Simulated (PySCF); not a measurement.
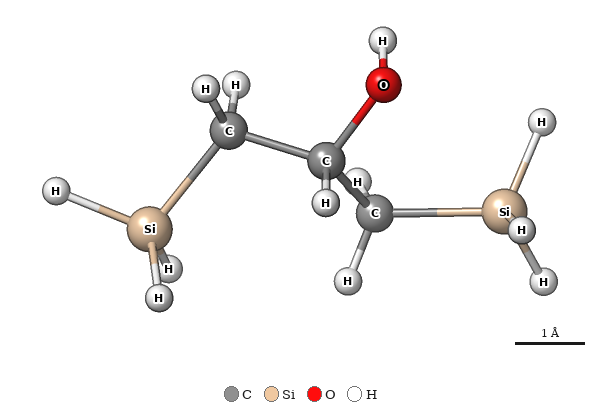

Figure 1. The structure as given in the input (ball-and-stick view, seen at a tilt). Bond lengths as drawn: C–C 1.52 to 1.53 Å, C–H 1.07 to 1.11 Å, C–O 1.45 Å, C–Si 1.89 to 1.92 Å, H–O 0.97 Å and H–Si 1.45 to 1.48 Å.

## Run report: C₃H₁₂OSi₂, geometry relaxation

- system: C₃H₁₂OSi₂, SMILES OC(C[SiH3])C[SiH3]
- method: PBE0-D3(BJ)/def2-SVP geometry optimisation, gas phase (PySCF 2.14.0)

Input file
```
{"job": {"xc": "PBE0", "basis": "def2-SVP", "d3": "d3bj", "grid": 2, "kind": "geom", "shake": 0.01}, "charge": 0, "multiplicity": 1}
C     -0.019058     0.657324     0.065645
C     -0.766983    -0.618460    -0.284727
Si    -2.611475    -0.211115    -0.637970
C      1.315293     0.466612     0.787320
Si     2.563723    -0.520252    -0.223667
O     -0.913499     1.527151     0.804330
H      0.150116     1.246054    -0.858917
H     -0.663059    -1.305693     0.549577
H     -0.283621    -1.083479    -1.117827
H     -3.170541    -1.374909    -1.303709
H     -3.327228    -0.012438     0.635233
H     -2.680657     0.967532    -1.481401
H      1.050262    -0.040502     1.725581
H      1.676282     1.445188     1.060494
H      2.638660     0.019499    -1.569830
H      3.861720    -0.366929     0.464201
H      2.205599    -1.920569    -0.270227
H     -1.044307     1.130628     1.681808
```

The first line tells a small driver script what to run in PySCF; the rest is the geometry in Å.

Machine: 1 CPU thread, shared host.

Launched with:
```bash
OMP_NUM_THREADS=1 python <driver script> task.json out
```

What the program printed
```
step   0  E = -774.93945772  max force = 0.025219
step   1  E = -774.94793852  max force = 0.003783
step   2  E = -774.94828327  max force = 0.001737
step   3  E = -774.94834097  max force = 0.000755
step   4  E = -774.94834929  max force = 0.000272
optimisation converged
```

Trajectory as extended XYZ (Å, eV, eV/Å), 5 frames, from step=0 to step=4
```
18
Properties=species:S:1:pos:R:3:forces:R:3 step=0 energy=-21087.17673
C    -0.0191    0.6573    0.0657   -0.7140   1.1599   0.0249
C    -0.7670   -0.6185   -0.2847   -0.3738   1.0110   0.4279
Si   -2.6115   -0.2111   -0.6380    1.2396  -0.2992   0.7401
C     1.3153    0.4666    0.7873   -1.2968  -0.5678  -0.3935
Si    2.5637   -0.5202   -0.2237    0.0763   0.7018   1.0425
O    -0.9135    1.5272    0.8043    0.6607  -0.4753   0.1519
H     0.1501    1.2461   -0.8589    0.0279  -0.1881   0.0690
H    -0.6631   -1.3057    0.5496   -0.1923  -0.5557   0.4691
H    -0.2836   -1.0835   -1.1178    0.3381  -0.6720  -1.0323
H    -3.1705   -1.3749   -1.3037   -0.4788  -0.6119  -0.4644
H    -3.3272   -0.0124    0.6352   -0.2676   0.0617   0.2458
H    -2.6807    0.9675   -1.4814   -0.1623   0.5971  -0.5108
H     1.0503   -0.0405    1.7256    0.3568  -0.2753   0.2617
H     1.6763    1.4452    1.0605    0.5068   0.7015   0.1165
H     2.6387    0.0195   -1.5698    0.0572   0.2837  -0.7878
H     3.8617   -0.3669    0.4642    0.4079  -0.0707   0.0098
H     2.2056   -1.9206   -0.2702   -0.2283  -0.9188  -0.0775
H    -1.0443    1.1306    1.6818    0.0425   0.1180  -0.2929
18
Properties=species:S:1:pos:R:3:forces:R:3 step=1 energy=-21087.40750
C    -0.0641    0.7949    0.1225    0.1653  -0.1260  -0.0702
C    -0.7770   -0.5041   -0.2561   -0.0215  -0.1446  -0.0227
Si   -2.5983   -0.2407   -0.7107   -0.0098   0.1945   0.1023
C     1.2945    0.5559    0.7787    0.1100   0.1283   0.1793
Si    2.5939   -0.3865   -0.2156   -0.0812  -0.0095  -0.0905
O    -0.8662    1.6162    0.9372   -0.1666   0.0078   0.0162
H     0.0881    1.3829   -0.7978   -0.0019   0.0285  -0.0257
H    -0.7241   -1.2244    0.5840   -0.0334   0.0308  -0.0345
H    -0.2613   -0.9985   -1.0990   -0.0126   0.0374   0.0211
H    -3.1608   -1.4352   -1.4103    0.0642  -0.0780   0.0075
H    -3.4178   -0.0085    0.5189   -0.0093  -0.0160  -0.0339
H    -2.7393    0.9339   -1.6226    0.0078   0.0025  -0.0065
H     1.1413    0.0085    1.7290    0.0181  -0.0005  -0.0120
H     1.7191    1.5373    1.0593   -0.0198  -0.0635  -0.0283
H     2.6700    0.1670   -1.6024    0.0187   0.0097  -0.0342
H     3.9443   -0.2782    0.4165   -0.0408   0.0357   0.0427
H     2.2377   -1.8329   -0.3097    0.0065  -0.0596  -0.0163
H    -1.0400    1.1379    1.7570    0.0064   0.0224   0.0057
18
Properties=species:S:1:pos:R:3:forces:R:3 step=2 energy=-21087.41688
C    -0.0614    0.7855    0.1300    0.0819  -0.0642  -0.0155
C    -0.7762   -0.5123   -0.2454    0.0301  -0.0511  -0.0181
Si   -2.5889   -0.2268   -0.7086   -0.0238   0.0773   0.0183
C     1.2985    0.5547    0.7881   -0.0342   0.0672   0.0893
Si    2.5823   -0.3842   -0.2293   -0.0210  -0.0206  -0.0486
O    -0.8813    1.6069    0.9326   -0.0492   0.0216  -0.0012
H     0.0919    1.3711   -0.7930   -0.0067   0.0092   0.0048
H    -0.7370   -1.2295    0.5962   -0.0126   0.0081   0.0006
H    -0.2599   -1.0108   -1.0841   -0.0187   0.0033  -0.0060
H    -3.1293   -1.4368   -1.4028    0.0147  -0.0262   0.0053
H    -3.4259    0.0120    0.5061   -0.0079  -0.0102  -0.0137
H    -2.7138    0.9401   -1.6332    0.0041  -0.0077  -0.0001
H     1.1545    0.0058    1.7385    0.0116  -0.0105  -0.0136
H     1.7229    1.5353    1.0637    0.0103  -0.0104  -0.0212
H     2.6532    0.1765   -1.6155   -0.0003   0.0004   0.0055
H     3.9287   -0.2634    0.4066    0.0003   0.0078   0.0161
H     2.2377   -1.8363   -0.3285    0.0039   0.0045  -0.0060
H    -1.0561    1.1378    1.7573    0.0177   0.0014   0.0040
18
Properties=species:S:1:pos:R:3:forces:R:3 step=3 energy=-21087.41845
C    -0.0590    0.7779    0.1354    0.0211  -0.0122  -0.0123
C    -0.7772   -0.5191   -0.2390    0.0227   0.0119   0.0060
Si   -2.5865   -0.2195   -0.7104   -0.0012   0.0006  -0.0014
C     1.3000    0.5538    0.7954   -0.0388   0.0050   0.0242
Si    2.5771   -0.3802   -0.2361    0.0154  -0.0066  -0.0036
O    -0.8843    1.6022    0.9320   -0.0211   0.0020   0.0004
H     0.0945    1.3623   -0.7884    0.0005  -0.0011  -0.0003
H    -0.7476   -1.2333    0.6052   -0.0047  -0.0002   0.0049
H    -0.2643   -1.0234   -1.0759   -0.0082   0.0006  -0.0071
H    -3.1176   -1.4385   -1.3985   -0.0043   0.0012   0.0012
H    -3.4359    0.0267    0.4931   -0.0029  -0.0024  -0.0012
H    -2.6989    0.9396   -1.6456    0.0029  -0.0028  -0.0013
H     1.1629    0.0023    1.7449    0.0041  -0.0087  -0.0060
H     1.7255    1.5346    1.0667    0.0053   0.0045  -0.0129
H     2.6408    0.1884   -1.6192   -0.0030   0.0026   0.0052
H     3.9240   -0.2548    0.3993    0.0033  -0.0050  -0.0028
H     2.2383   -1.8330   -0.3418   -0.0008   0.0069  -0.0018
H    -1.0518    1.1396    1.7618    0.0095   0.0038   0.0085
18
Properties=species:S:1:pos:R:3:forces:R:3 step=4 energy=-21087.41868
C    -0.0587    0.7762    0.1365   -0.0012  -0.0005  -0.0013
C    -0.7774   -0.5206   -0.2366    0.0045   0.0074   0.0048
Si   -2.5857   -0.2188   -0.7113    0.0015  -0.0090   0.0002
C     1.2994    0.5529    0.7974   -0.0140  -0.0046   0.0071
Si    2.5768   -0.3785   -0.2376    0.0092   0.0014   0.0035
O    -0.8855    1.6013    0.9319   -0.0053  -0.0027  -0.0050
H     0.0950    1.3596   -0.7879    0.0014  -0.0001   0.0020
H    -0.7506   -1.2331    0.6092   -0.0010  -0.0004   0.0008
H    -0.2659   -1.0272   -1.0729   -0.0019   0.0003  -0.0032
H    -3.1169   -1.4396   -1.3966   -0.0038   0.0036  -0.0004
H    -3.4387    0.0313    0.4888   -0.0008  -0.0001   0.0003
H    -2.6936    0.9371   -1.6507    0.0014   0.0000  -0.0019
H     1.1638   -0.0007    1.7458    0.0011  -0.0027  -0.0024
H     1.7253    1.5337    1.0678    0.0021   0.0037  -0.0046
H     2.6381    0.1956   -1.6183   -0.0007   0.0030   0.0013
H     3.9245   -0.2557    0.3967    0.0003  -0.0038  -0.0026
H     2.2376   -1.8305   -0.3486   -0.0015   0.0017  -0.0011
H    -1.0475    1.1426    1.7651    0.0086   0.0029   0.0024
```

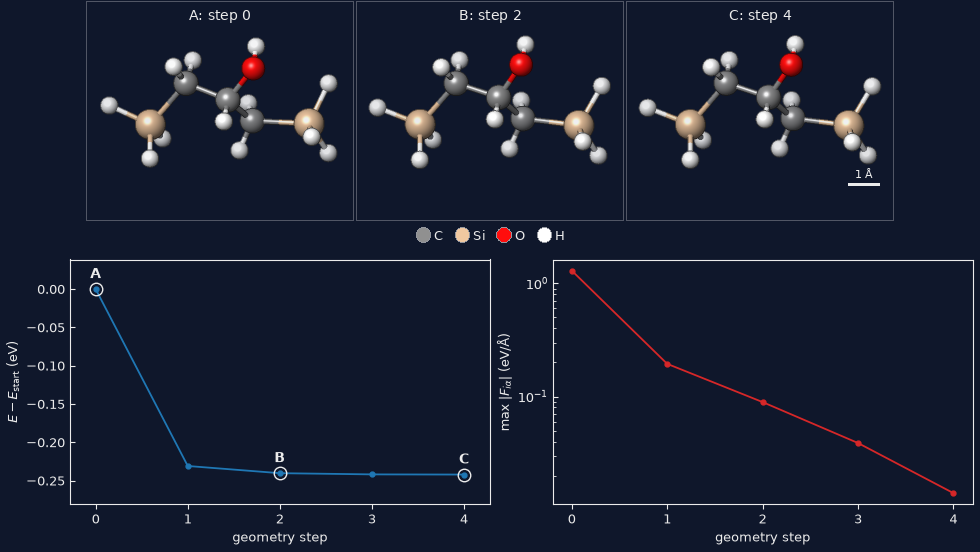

Figure 2. Frames of the relaxation (ball-and-stick view, seen at a tilt) above the curves, on which the letters mark them (steps are counted from 0).

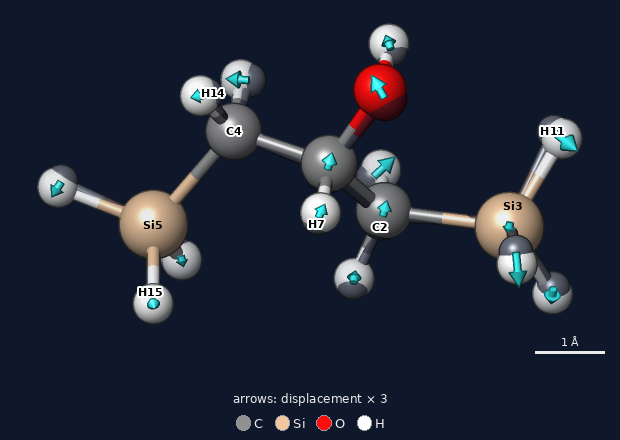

Figure 3. Start (faint) and end (solid) with the displacements as teal arrows, magnified 3 times (ball-and-stick view, seen at a tilt). The two geometries are laid on each other by the best rigid fit. After 4 geometry steps the energy has fallen by 0.242 eV. Largest force component: 1.3 eV/Å at the start, 0.014 eV/Å at the end. The largest moves after the best rigid fit, 0.18 Å, are those of H11 and H12. By element the largest moves are H 0.18 Å, O 0.14 Å, C 0.09 Å, Si 0.06 Å. Among the contacts that change: Si3–H10 1.453 → 1.497 Å, Si3–H12 1.451 → 1.493 Å, C1–O6 1.450 → 1.413 Å, C2–H9 1.070 → 1.104 Å. Among the angles that change: C1–C4–H13 104.5° → 109.6°, Si5–C4–H14 112.9° → 108.2°, Si5–C4–H13 112.1° → 107.8°. (Atoms are counted from 1 in the order of the input.)

Summary

```csv
quantity,value
outcome,converged
total energy,−774.948349 hartree
dipole moment,1.71 D
point group,C1
wall time,69 s
peak memory,0.78 GiB
```

Hardware used: one thread of Arm Neoverse V2. The machine was shared with other jobs.
